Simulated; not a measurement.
## Mo(110) film, 1 layer, flat: channels in plane against thickness

How does quantum confinement change the conductance of Mo(110) film, 1 layer, flat and thicker films?

Method: plane-wave DFT, PBE, PAW files; ballistic transport by layer matching (Landauer), zero bias.

**1. The starting structure**

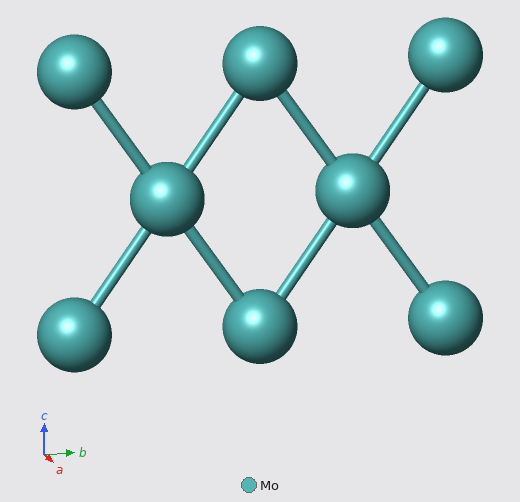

The starting structure, seen from the side, with the c axis up (molybdenum teal). 1×2×1 cells are drawn. Some periodic images of atoms are drawn too.

The cell holds 2 atoms: 2 Mo. Its edges and angles: a = 11.000 Å, b = 3.147 Å, c = 4.451 Å, α = 90.0°, β = 90.0°, γ = 90.0°. It derives from Mo. Vacuum lies along a. The structure's axis is c.

As a file:

```cif
data_structure
_symmetry_space_group_name_H-M 'P 1'
_symmetry_Int_Tables_number 1
_cell_length_a 11.0000
_cell_length_b 3.1470
_cell_length_c 4.4505
_cell_angle_alpha 90.000
_cell_angle_beta 90.000
_cell_angle_gamma 90.000
_cell_volume 154.06
loop_
_atom_site_label
_atom_site_type_symbol
_atom_site_fract_x
_atom_site_fract_y
_atom_site_fract_z
_atom_site_occupancy
Mo1 Mo 0.40909 0.00000 0.00000 1
Mo2 Mo 0.40909 0.50000 0.50000 1
```

**2. With 1 layer**

Vacuum lies along the first vector, which takes one k-point, and the current runs in the film's plane. One period is a perfect wire, so its channels are the result. Energies from -0.27 to 0.27 eV in steps of 0.036 eV cover the slope of the Fermi function at 300 K, so the program can form a conductance.

The input, input.yaml:

```yaml
crystal:
  lattice:
    - [11.0, 0.0, 0.0]
    - [0.0, 3.147, 0.0]
    - [0.0, 0.0, 4.4505300808]
  atoms:
    - { symbol: Mo, position: [0.4090909091, 0.0, 0.0] }
    - { symbol: Mo, position: [0.4090909091, 0.5, 0.5] }
kpoints:
  mp_grid: { grid: [1, 13, 9] }
hamiltonian:
  xc: pbe
scf:
  occupations: { method: fermi_dirac, width: 0.1 }
output:
  transmission:
    leads: [[0, 0]]
    kmesh: [1, 40]
    e_range: [-0.27, 0.27]
    de: 0.036
```

Command:

```
$ dft run input.yaml --threads 4 --pin off --max-ram 8192MiB --backend cpu --events-out ev --progress --plain --runs-dir out
```

Numbers of over 12 decimals in the logs are rounded to 6 here.

The log of the run:

```text
Engine: dft, aarch64-unknown-linux-gnu
Pseudopotentials: kind: paw
Pseudopotential: Mo, paw, valence charge 14, recommended cutoff 420 eV (normal), Mo.paw
Functional definition: PBE
  parameter kappa = 0.804
  parameter beta = 0.066725
  exchange = pbe_x(kappa = kappa, mu = beta*pi^2/3)
  correlation = pbe_c(beta = beta)
Crystal: 2 atoms, lattice volume = 154.064 Å³
Basis set: ecut = 420 eV, 3021 PW (Γ)
Bands: 18, of which v1, the nominal top of the filled ones, is band 14 counted from 1 (13 counted from 0)
Symmetry: 16 space group operations
Space group: Cmmm (ITA 65), of the structure as read, at distance tolerance 5.4e-5 Å
k-points: 35 of 117
Non-local potential: Mo, projectors of the file, l = 0: 3, l = 1: 2, l = 2: 2, l = 3: 1
PAW form: soft (Blöchl's): semilocal exchange-correlation on the pseudo side does not see the compensation charge
PAW one-centre angular grid: Mo, 590 points (default); XC on 64 Gauss nodes
Initial density: superposition of atomic densities (neutral atoms: chi_scale 0, normalization atom), corrected by the library's trained network
Initial wavefunctions: pseudopotential atomic-orbital guess
Functional: x = pbe(κ = 0.804, μ = 0.219515), c = pbe(β = 0.066725)
SCF iter   1: F=—  HF=-9906.383964 eV  |F-HF|=—  |Δ(HF+E_count)|=         —  Δρ=3.59e-3  dr2=1.64e-2  ethr=1.77e-3  ⟨swp⟩=6.3  Hψ=6679  notcnv=0
automatic band count: the SCF goes on with 22 bands, as 18 were too few: the levels above may hold too much charge
preconditioner: auto → LDOS  [metal: Δε(μ)=0.020 eV  Ē_g=4.256 eV  σ=0.100 eV  W_gap=0.05  n_scr=18 (ndim 8)  ℏωp=10.4 eV  f_vac=0.590  D(μ)=4.38/eV (n_scr^D=26)  β→1.0]
SCF iter   2: F=—  HF=-9906.385991 eV  |F-HF|=—  |Δ(HF+E_count)|=   2.03e-3  Δρ=1.59e-3  dr2=2.50e-3  ethr=5.86e-5  ⟨swp⟩=2.8  Hψ=1802  notcnv=0
SCF iter   3: F=—  HF=-9906.385846 eV  |F-HF|=—  |Δ(HF+E_count)|=   1.44e-4  Δρ=4.31e-4  dr2=5.81e-4  ethr=8.95e-6  ⟨swp⟩=3.0  Hψ=1469  notcnv=0
SCF iter   4: F=—  HF=-9906.385789 eV  |F-HF|=—  |Δ(HF+E_count)|=   5.75e-5  Δρ=1.41e-4  dr2=6.87e-5  ethr=2.07e-6  ⟨swp⟩=1.4  Hψ=839  notcnv=0
SCF iter   5: F=—  HF=-9906.385782 eV  |F-HF|=—  |Δ(HF+E_count)|=   6.80e-6  Δρ=5.26e-5  dr2=4.78e-6  ethr=2.45e-7  ⟨swp⟩=2.3  Hψ=971  notcnv=0
SCF iter   6: F=—  HF=-9906.385781 eV  |F-HF|=—  |Δ(HF+E_count)|=   1.12e-6  Δρ=7.86e-6  dr2=1.45e-7  ethr=1.71e-8  ⟨swp⟩=2.7  Hψ=1276  notcnv=0
SCF iter   7: F=-9906.385781 eV  HF=-9906.385781 eV  |F-HF|=5.32e-9  |Δ(HF+E_count)|=   1.37e-7  Δρ=1.38e-6  dr2=1.99e-9  ethr=3.57e-10  ⟨swp⟩=5.1  Hψ=2298  notcnv=0
SCF 1 converged in 7 iterations: F = -9906.385781 eV  dr2 = 1.99e-9
  greatest PAW one-centre occupation: 0.998 electrons in one spin orbital (limit 2), on the Mo atom at site 1 (counted from 0), in its partial waves of l = 0
transmission: 24 of 168 steps passed
transmission: 40 of 168 steps passed
[...]
transmission: 168 of 168 steps passed
SCF converged after 7 iterations
Free energy (F): -9906.385781 eV
Harris-Foulkes:  -9906.385781 eV  (|F-HF|=5.32e-9)
Internal energy: -9906.241745 eV  (E = F + TS)
E sigma→0 (E₀):  -9906.313763 eV
Entropy (-TS):   -0.144036 eV (-72.018 meV/atom)
Fermi energy:    0.458136 eV
--- Per-component energies (eV) ---
  E_band       = -670.532519
  E_kinetic    = 868.781619
  E_local      = -8449.082094  (includes V_loc(G=0)·N_el)
  E_nonlocal   = 289.562310
  E_hartree    = 3677.285027
  E_xc         = -358.068733
  E_vxc        = -445.862393  (∫ρ·V_xc dr)
  E_paw        = -6402.996874  (= ΣΔE_a)
  E_vpaw       = -288.504493  (= ΣTr[D̂ρ^β])
  E_aug_tail   = 0.000086  (compensation charges beyond the density's cutoff)
  E_ewald      = 468.276913
  E_smearing   = -0.144036  (= −TS)
  E_closure    = -0.000000  (closes the sum)
  Σ components = -9906.385781   (vs F -9906.385781, Δ=0.00e0)
--- Band table (eV; the first three rows and the last of 35) ---
  k-point 0: bands = [... 10 lower, -1.5401, -1.5185, -0.8504, 0.7105, 1.2810, 1.6339, 2.1032, 2.3016, ... 4 higher]
  k-point 1: bands = [... 10 lower, -1.4675, -1.4074, -0.7899, 0.7517, 1.0909, 1.5395, 1.8939, 2.2448, ... 4 higher]
  k-point 2: bands = [... 10 lower, -1.3156, -1.0141, -0.6120, 0.6659, 0.8720, 1.2765, 1.3554, 2.0852, ... 4 higher]
  k-point 34: bands = [... 10 lower, -1.7390, -1.7197, 0.9427, 0.9950, 2.2498, 2.3607, 2.3896, 2.6983, ... 4 higher]
--- Transmission ---
  basis      : 311 plane waves across, 8 finite elements along
  points     : 21, standing for a mesh of 1 x 40
  filling    : by the input's occupations and mesh, since the crystals that have channels conduct as metals do. If one of these is a semiconductor, that mesh has misplaced its level
  energies   : 16 from -0.270000 to 0.270000 eV about the Fermi level, 0.036000 eV apart; the leads are filled to 0.000000 eV, and channels, transmission and decay are at 0.018000 eV
  crystal 0  : Mo2, at the sites [0, 0], period 4.4505 Å: whole cells are its period
    offset         : up to 0.0000 Å between an atom of the period and one for which it stands
    filled         : 10.4 meV under the level at which it is neutral
    channels       : 3.425000e0 a spin
    conductance    : 7.6855e14 S/m² at 300 K; may be off by some 0.0 % by where its bands' edges are placed, 7.6 % from the k-mesh, 0.3 % from the distance to neutral
```

Elapsed: 15 min, on 4 threads of Arm Neoverse N1, shared host; peak memory 1 GiB.

Reading the cycles: dr2 is the Hartree energy of the density residual (eV), the measure of convergence; HF is the Harris–Foulkes estimate of the energy, which meets the free energy F at convergence.

Numbers from this step:

```yaml
free_energy: -9906.3858 eV
energy_at_zero_smearing: -9906.3138 eV
fermi_energy: 0.4581 eV
cell_area: 34.62 Å²
open_channels_per_spin_nearest_the_fermi_level: 3.375
estimated_errors_of_the_lead_s_conductance: 0, 7.6, 0.3 % (band edges, k-mesh, distance from neutral)
lead_conductance_per_cell: 3.434 G₀
```

Per spin. Open channels, zone mean, lead against energy, zero at the Fermi level:

```csv
energy (eV),"open channels, zone mean, lead"
-0.270,3.12
-0.234,3.12
-0.198,3.23
-0.162,3.23
-0.126,3.38
-0.090,3.38
-0.054,3.42
-0.018,3.38
0.018,3.42
0.054,3.52
0.090,3.62
0.126,3.58
0.162,3.67
0.198,3.67
0.234,3.77
0.270,3.9
```

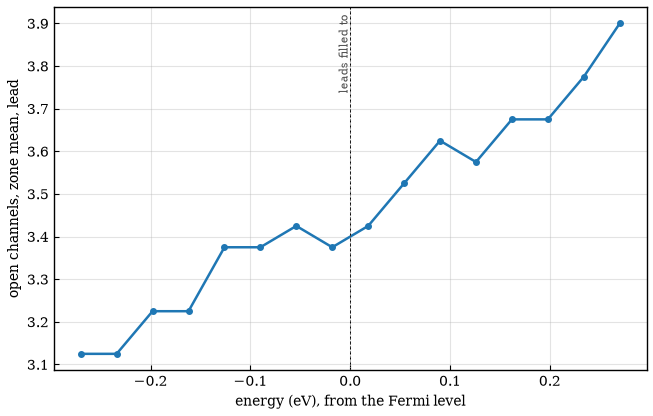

Open channels, zone mean, lead, plotted against energy.

The program's largest error estimate for it is 7.6 %, from the k-mesh.

**3. With 2 layers, thickness 4.451 A**

The film grows to 2 layers.

System of this step: Mo(110) film, 2 layers, flat. The cell holds 4 atoms: 4 Mo. Its edges and angles: a = 13.225 Å, b = 3.147 Å, c = 4.451 Å, α = 90.0°, β = 90.0°, γ = 90.0°. It derives from Mo. Vacuum lies along a. The structure's axis is c.

input.yaml, the sections that differ from step 2:

```yaml
crystal:
  lattice:
    - [13.2252650404, 0.0, 0.0]
    - [0.0, 3.147, 0.0]
    - [0.0, 0.0, 4.4505300808]
  atoms:
    - { symbol: Mo, position: [0.3402578312, 0.0, 0.0] }
    - { symbol: Mo, position: [0.3402578312, 0.5, 0.5] }
    - { symbol: Mo, position: [0.508516466, 0.5, 0.0] }
    - { symbol: Mo, position: [0.508516466, 0.0, 0.5] }
# kpoints, hamiltonian, scf, output: as in step 2
```

The log of the run:

```text
[...]
Crystal: 4 atoms, lattice volume = 185.231 Å³
Basis set: ecut = 420 eV, 3645 PW (Γ)
Bands: 34, of which v1, the nominal top of the filled ones, is band 28 counted from 1 (27 counted from 0)
Symmetry: 16 space group operations
[...]
k-points: 35 of 117
[...]
k-point 34: bands = [... 24 lower, 4.3797, 4.3850, 4.5022, 4.5770, 5.8135, 5.8510, 6.0798, 6.1684, ... 8 higher]
--- Transmission ---
  basis      : 371 plane waves across, 8 finite elements along
  points     : 21, standing for a mesh of 1 x 40
[...]
crystal 0  : Mo4, at the sites [0, 0], period 4.4505 Å: whole cells are its period
[...]
filled         : 19.5 meV under the level at which it is neutral
    channels       : 3.675000e0 a spin
[...]
[key lines of the parts left out:]
SCF converged after 7 iterations
Free energy (F): -19819.168091 eV
Fermi energy:    4.212290 eV
```

Elapsed: 13 min, on 4 threads; peak memory 1.5 GiB; 46 min of CPU time.

Numbers from this step:

```yaml
free_energy: -19819.1681 eV
energy_at_zero_smearing: -19819.0849 eV
fermi_energy: 4.212 eV
cell_area: 41.62 Å²
open_channels_per_spin_nearest_the_fermi_level: 3.475
estimated_errors_of_the_lead_s_conductance: 0, 10.1, 0.9 % (band edges, k-mesh, distance from neutral)
lead_conductance_per_cell: 3.557 G₀
```

Per spin. Open channels, zone mean, lead against energy, zero at the Fermi level:

```csv
energy (eV),"open channels, zone mean, lead"
-0.270,3.08
-0.234,3.23
-0.198,3.33
-0.162,3.33
-0.126,3.23
-0.090,3.48
-0.054,3.38
-0.018,3.48
0.018,3.67
0.054,3.67
0.090,3.58
0.126,3.62
0.162,3.58
0.198,3.55
0.234,3.65
0.270,3.55
```

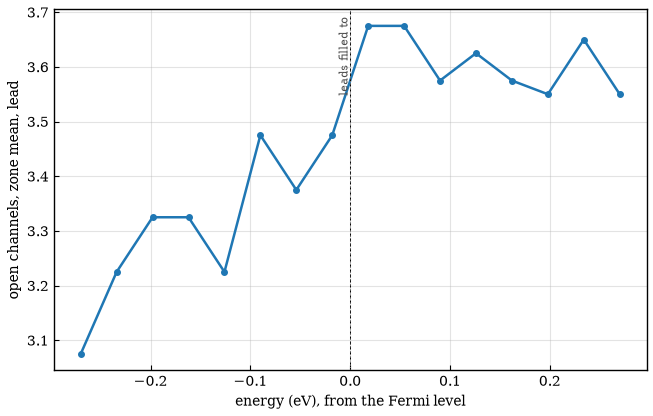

Open channels, zone mean, lead against energy.

The lead conductance per cell is 3.56 G₀, 3.6 % over the 3.43 G₀ of the last finished run, within the error estimates, leads' steps apart, of 7.6 and 10 %.

**4. With 3 layers, thickness 6.676 A**

The film grows to 3 layers.

System of this step: Mo(110) film, 3 layers, flat. The cell holds 6 atoms: 6 Mo. Cell: a = 15.451 Å, b = 3.147 Å, c = 4.451 Å, α = 90.0°, β = 90.0°, γ = 90.0°. It derives from Mo. Vacuum lies along a. The structure's axis is c.

input.yaml, the sections that differ from step 3:

```yaml
crystal:
  lattice:
    - [15.4505300808, 0.0, 0.0]
    - [0.0, 3.147, 0.0]
    - [0.0, 0.0, 4.4505300808]
  atoms:
    - { symbol: Mo, position: [0.2912521432, 0.0, 0.0] }
    - { symbol: Mo, position: [0.2912521432, 0.5, 0.5] }
    - { symbol: Mo, position: [0.4352773015, 0.5, 0.0] }
    - { symbol: Mo, position: [0.4352773015, 0.0, 0.5] }
    - { symbol: Mo, position: [0.5793024598, 0.0, 0.0] }
    - { symbol: Mo, position: [0.5793024598, 0.5, 0.5] }
# kpoints, hamiltonian, scf, output: as in step 3
```

The log of the run:

```text
[...]
Crystal: 6 atoms, lattice volume = 216.397 Å³
Basis set: ecut = 420 eV, 4251 PW (Γ)
Bands: 51, of which v1, the nominal top of the filled ones, is band 42 counted from 1 (41 counted from 0)
Symmetry: 16 space group operations
[...]
k-points: 35 of 117
[...]
k-point 34: bands = [... 38 lower, 6.7830, 6.8221, 7.5908, 7.7942, 8.1835, 8.3090, 8.3208, 8.3820, ... 5 higher]
--- Transmission ---
  basis      : 429 plane waves across, 8 finite elements along
  points     : 21, standing for a mesh of 1 x 40
[...]
crystal 0  : Mo6, at the sites [0, 0], period 4.4505 Å: whole cells are its period
[...]
filled         : 5.0 meV under the level at which it is neutral
    channels       : 4.375000e0 a spin
[...]
[key lines of the parts left out:]
SCF converged after 7 iterations
Free energy (F): -29731.104628 eV
Fermi energy:    6.598933 eV
```

Run time: 27 min. Hardware: 4 threads; peak memory 2 GiB.

Numbers from this step:

```
free energy                                    : -29731.1046 eV
energy at zero smearing                        : -29731.0018 eV
Fermi energy                                   : 6.599 eV
cell area                                      : 48.62 Å²
open channels per spin nearest the Fermi level : 4.525
estimated errors of the lead's conductance     : 0, 6.3, 0.3 % (band edges, k-mesh, distance from neutral)
lead conductance per cell                      : 4.513 G₀
```

Per spin. Open channels, zone mean, lead against energy, zero at the Fermi level:

```csv
energy (eV),"open channels, zone mean, lead"
-0.270,4.67
-0.234,4.7
-0.198,4.75
-0.162,4.72
-0.126,4.78
-0.090,4.72
-0.054,4.62
-0.018,4.53
0.018,4.38
0.054,4.33
0.090,4.38
0.126,4.28
0.162,4.2
0.198,4.1
0.234,4.35
0.270,4.4
```

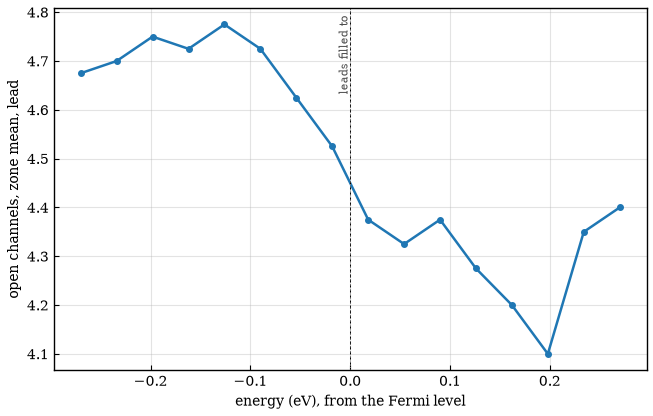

Open channels, zone mean, lead, plotted against energy.

The lead conductance per cell is 4.51 G₀, 27 % over the 3.56 G₀ of the last finished run.

**5. With 4 layers, thickness 8.901 A**

The film grows to 4 layers.

System of this step: Mo(110) film, 4 layers, flat. The cell holds 8 atoms: 8 Mo. Its edges and angles: a = 17.676 Å, b = 3.147 Å, c = 4.451 Å, α = 90.0°, β = 90.0°, γ = 90.0°. It derives from Mo. Vacuum lies along a. The structure's axis is c.

input.yaml, the sections that differ from step 4:

```yaml
crystal:
  lattice:
    - [17.6757951212, 0.0, 0.0]
    - [0.0, 3.147, 0.0]
    - [0.0, 0.0, 4.4505300808]
  atoms:
    - { symbol: Mo, position: [0.2545854356, 0.0, 0.0] }
    - { symbol: Mo, position: [0.2545854356, 0.5, 0.5] }
    - { symbol: Mo, position: [0.3804787844, 0.5, 0.0] }
    - { symbol: Mo, position: [0.3804787844, 0.0, 0.5] }
    - { symbol: Mo, position: [0.5063721332, 0.0, 0.0] }
    - { symbol: Mo, position: [0.5063721332, 0.5, 0.5] }
    - { symbol: Mo, position: [0.632265482, 0.5, 0.0] }
    - { symbol: Mo, position: [0.632265482, 0.0, 0.5] }
# kpoints, hamiltonian, scf, output: as in step 4
```

The log of the run:

```text
[...]
Crystal: 8 atoms, lattice volume = 247.564 Å³
Basis set: ecut = 420 eV, 4855 PW (Γ)
Bands: 68, of which v1, the nominal top of the filled ones, is band 56 counted from 1 (55 counted from 0)
Symmetry: 16 space group operations
[...]
k-points: 35 of 117
[...]
k-point 34: bands = [... 52 lower, 9.0879, 9.2922, 9.4770, 9.5661, 9.7112, 9.9124, 9.9819, 9.9829, ... 20 higher]
--- Transmission ---
  basis      : 497 plane waves across, 8 finite elements along
  points     : 21, standing for a mesh of 1 x 40
[...]
crystal 0  : Mo8, at the sites [0, 0], period 4.4505 Å: whole cells are its period
[...]
filled         : 0.1 meV under the level at which it is neutral
    channels       : 5.375000e0 a spin
[...]
[key lines of the parts left out:]
SCF converged after 8 iterations
Free energy (F): -39643.276111 eV
Fermi energy:    8.484011 eV
```

Run time: 41 min. Hardware: 4 threads; peak memory 2.7 GiB; 2.5 h of CPU time.

This step gave:

| Item | Value |
| --- | --- |
| free energy | -39643.2761 eV |
| energy at zero smearing | -39643.1499 eV |
| Fermi energy | 8.484 eV |
| cell area | 55.63 Å² |
| open channels per spin nearest the Fermi level | 5.275 |
| estimated errors of the lead's conductance | 0, 4.4, 0 % (band edges, k-mesh, distance from neutral) |
| lead conductance per cell | 5.353 G₀ |

Per spin. Table of open channels, zone mean, lead by energy, zero at the Fermi level:

```csv
energy (eV),"open channels, zone mean, lead"
-0.270,5.42
-0.234,5.42
-0.198,5.33
-0.162,5.38
-0.126,5.28
-0.090,5.12
-0.054,5.17
-0.018,5.28
0.018,5.38
0.054,5.38
0.090,5.35
0.126,6.15
0.162,6.25
0.198,6.55
0.234,6.55
0.270,6.7
```

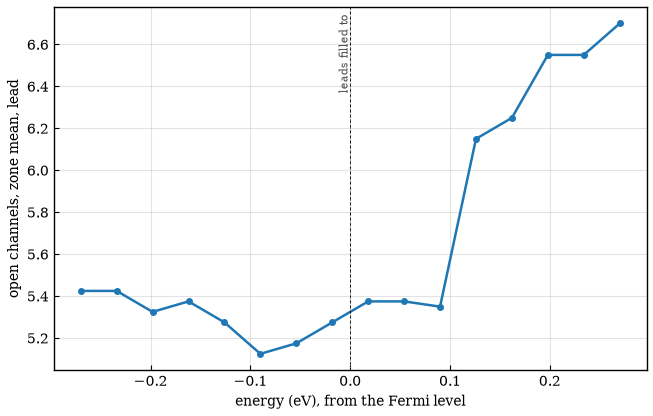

Open channels, zone mean, lead, plotted against energy.

The lead conductance per cell is 5.35 G₀, 19 % over the 4.51 G₀ of the last finished run.

**6. The ladder**

Times are for 4 threads of Arm Neoverse N1, shared host. The series side by side:

```csv
no.,layers,lead conductance per cell (G₀),time,memory (GiB)
1,1,3.434,15 min,1.0
2,2,3.557,13 min,1.5
3,3,4.513,27 min,2.0
4,4,5.353,41 min,2.7
```

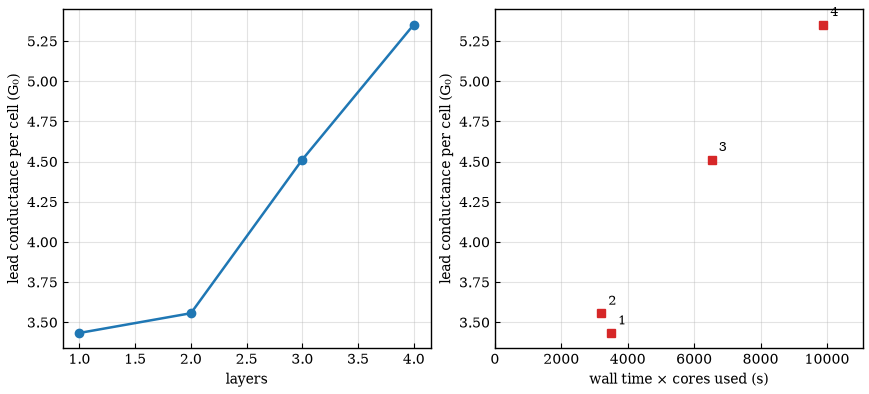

The series as plots; the last panel sets the first result against cost, with the runs numbered as in the table.

(Continued in part 2 of 2.)

[Logs are printed without paths, hosts, clocks, repeated set-up lines and the standing remarks that a program may print on its own settings, such as how far it seeks lower states.]

[Hosts, paths, dates, database ids (printed as entryN), source tags and the programs' standing remarks are cut or masked in the printed files.]
